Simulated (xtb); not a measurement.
# BSiNH4Cl2 (SMILES N[SiH2]B(Cl)Cl): GFN2-xTB (ddCOSMO hexane)

We compute a structure relaxation of BSiNH4Cl2. 

The results are computed with xtb 6.7.1.

4 further runs of the same task are left out: 1 that didn't finish, 3 set aside as unsound or not needed.

### 1 The molecule

The species is BSiNH4Cl2 (9 atoms), meant as a singlet with charge 0. SMILES: `N[SiH2]B(Cl)Cl`. All atoms were displaced at random from a relaxed shape. The run starts from this shape.

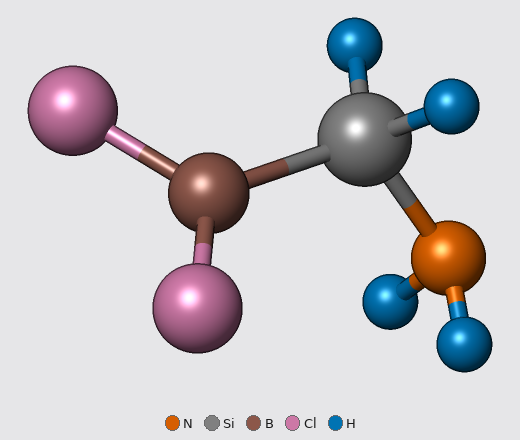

The structure, seen from a chosen angle (nitrogen orange, silicon grey, boron brown, chlorine pink, hydrogen blue).

### 2 A geometry optimisation at GFN2-xTB (ddCOSMO hexane)

Input file input.inp:

```
$chrg 0
$spin 0
$opt
   engine=rf
$end
```

Input file in.coord:

```
$coord angs
    -0.7886430     0.9693890     1.0485470  N
    -0.2011680    -0.5502020     0.5187980  Si
     0.9206500    -0.4767430    -1.1273230  B
     0.5024820    -1.6075070    -2.4052300  Cl
     2.2055650     0.5562270    -1.3831000  Cl
    -0.2090310     1.8454990     1.0707610  H
    -1.6057870     1.3988060     0.2400350  H
    -1.3811460    -1.4193290     0.5106960  H
     0.6955080    -0.8103570     1.6130340  H
$end
```

The run is started by

```console
$ xtb in.coord --cosmo hexane --opt --dipole --pop --input input.inp > xtb.out
```

Log:

```text
* xtb version 6.7.1
[...]
      * Solvation model:               COSMO
        Solvent                        hexane
[...]
        Solvent mass                       8.6180E+01 g/mol
[...]
          :  # basis functions                  42          :
[...]
          :  # electrons                        30          :
[...]
          :  Hamiltonian                  GFN2-xTB          :
[...]
          :  net charge                          0          :
          :  unpaired electrons                  0          :
[...]
   *** convergence criteria satisfied after 16 iterations ***
[...]
   *** GEOMETRY OPTIMIZATION CONVERGED AFTER 24 ITERATIONS ***
[...]
   *** convergence criteria satisfied after 3 iterations ***
[...]
         ::                     SUMMARY                     ::
         :::::::::::::::::::::::::::::::::::::::::::::::::::::
         :: total energy             -17.104490358404 Eh    ::
         :: total w/o Gsasa/hb       -17.087206743914 Eh    ::
         :: gradient norm              0.000360940619 Eh/a0 ::
         :: HOMO-LUMO gap              2.570199083637 eV    ::
         ::.................................................::
         :: SCC energy               -17.193974547551 Eh    ::
         :: -> isotropic ES            0.052459833920 Eh    ::
         :: -> anisotropic ES          0.002813283623 Eh    ::
         :: -> anisotropic XC          0.001392354031 Eh    ::
         :: -> dispersion             -0.006428193355 Eh    ::
         :: -> Gsolv                  -0.020133741686 Eh    ::
         ::    -> Gelec               -0.002850127196 Eh    ::
         ::    -> Gsasa               -0.017283614491 Eh    ::
         ::    -> Ghb                  0.000000000000 Eh    ::
         ::    -> Gshift               0.000000000000 Eh    ::
[...]
        15        2.0000           -0.3740390             -10.1781 (HOMO)
        16                         -0.2795860              -7.6079 (LUMO)
[...]
     #   Z          covCN         q      C6AA      α(0)
     1   7 N        2.541    -0.411    30.711     8.230
     2  14 Si       3.596     0.424   100.056    19.215
     3   5 B        2.569     0.323    17.452     7.138
     4  17 Cl       0.958    -0.242   106.829    15.813
     5  17 Cl       0.960    -0.244   106.899    15.818
     6   1 H        0.861     0.166     1.294     1.782
     7   1 H        0.861     0.165     1.304     1.788
     8   1 H        0.917    -0.092     5.299     3.600
     9   1 H        0.916    -0.089     5.195     3.565
[...]
     #   Z sym  total        # sym  WBO       # sym  WBO       # sym  WBO
 ---------------------------------------------------------------------------
     1   7 N    3.197 --     2 Si   1.175     7 H    0.959     6 H    0.959
     2  14 Si   3.810 --     1 N    1.175     8 H    0.887     9 H    0.883
                             3 B    0.838
     3   5 B    3.241 --     4 Cl   1.136     5 Cl   1.131     2 Si   0.838
     4  17 Cl   1.204 --     3 B    1.136
     5  17 Cl   1.201 --     3 B    1.131
     6   1 H    0.972 --     1 N    0.959
     7   1 H    0.973 --     1 N    0.959
     8   1 H    0.991 --     2 Si   0.887
     9   1 H    0.992 --     2 Si   0.883
 ---------------------------------------------------------------------------
[...]
molecular dipole:
                 x           y           z       tot (Debye)
 q only:       -0.648       0.379       0.902
   full:       -0.103       0.482       0.044       1.259
molecular quadrupole (traceless):
[...]
          | TOTAL ENERGY              -17.104490358404 Eh   |
          | GRADIENT NORM               0.000360940619 Eh/α |
          | HOMO-LUMO GAP               2.570199083637 eV   |
           -------------------------------------------------
[...]
```

Standard error:

```text
normal termination of xtb
```

It took 3.3 s on 1 thread of Intel Xeon Platinum 8259CL at 2.50GHz (Skylake/Cascade Lake), shared host.

Step by step:

```
step  energy from the first frame kept (eV)
   0                                 0.0000
   1                                -0.6368
   2                                -0.5213
   3                                -0.7793
   4                                -0.7940
   5                                -0.8000
   6                                -0.8017
   7                                -0.8028
   8                                -0.8033
   9                                -0.8041
  10                                -0.8050
  11                                -0.8059
  12                                -0.8062
  13                                -0.8069
  14                                -0.8073
  15                                -0.8050
  16                                -0.8083
  17                                -0.8086
  18                                -0.8093
  19                                -0.8098
  20                                -0.8100
  21                                -0.8100
  22                                -0.8102
  23                                -0.8103
```

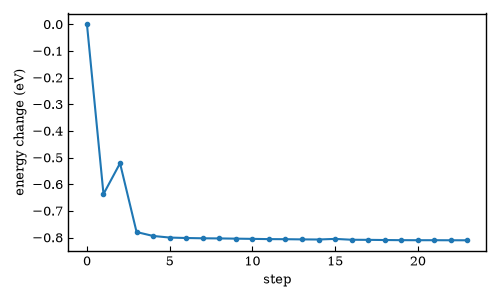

Energy along the run.

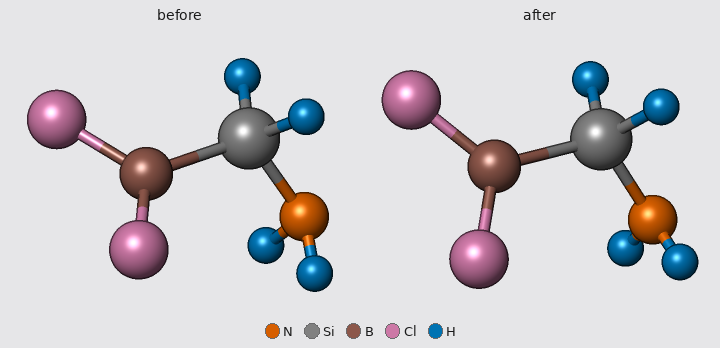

Before and after, at one scale.

After the run. Bond lengths: N1–Si2 1.729 Å, Si2–B3 2.012 Å, B3–Cl4 1.730 Å, B3–Cl5 1.733 Å, N1–H6 1.008 Å, N1–H7 1.009 Å, Si2–H8 1.469 Å, Si2–H9 1.471 Å. Some angles: N1–Si2–B3 116.7°, Si2–B3–Cl4 123.3°, Si2–B3–Cl5 121.7°, Cl4–B3–Cl5 115.0°, N1–Si2–H8 103.7°, N1–Si2–H9 103.7°, B3–Si2–H8 111.9°, B3–Si2–H9 111.1°, Si2–N1–H6 118.4°, Si2–N1–H7 118.5°.

### 3 Outcome

Level: GFN2-xTB (ddCOSMO hexane).

```
                      quantity          value
       total energy at the end   -17.10449 Eh
                 dipole moment         1.26 D
                   HOMO energy      -10.18 eV
                   LUMO energy       -7.61 eV
                 HOMO–LUMO gap        2.57 eV
             dispersion energy  -16.88 kJ/mol
    solvent term in the energy   -52.9 kJ/mol
mean polarisability (D4 model)     76.9 bohr³
```

In words: At the final geometry: Bond lengths: N1–Si2 1.729 Å, Si2–B3 2.012 Å, B3–Cl4 1.730 Å, B3–Cl5 1.733 Å, N1–H6 1.008 Å, N1–H7 1.009 Å, Si2–H8 1.469 Å, Si2–H9 1.471 Å. Some angles: N1–Si2–B3 116.7°, Si2–B3–Cl4 123.3°, Si2–B3–Cl5 121.7°, Cl4–B3–Cl5 115.0°, N1–Si2–H8 103.7°, N1–Si2–H9 103.7°, B3–Si2–H8 111.9°, B3–Si2–H9 111.1°, Si2–N1–H6 118.4°, Si2–N1–H7 118.5°. The optimisation took 24 steps and changed the energy by -0.810 eV. Mulliken charges run from -0.41 on N1 to +0.42 on Si2.
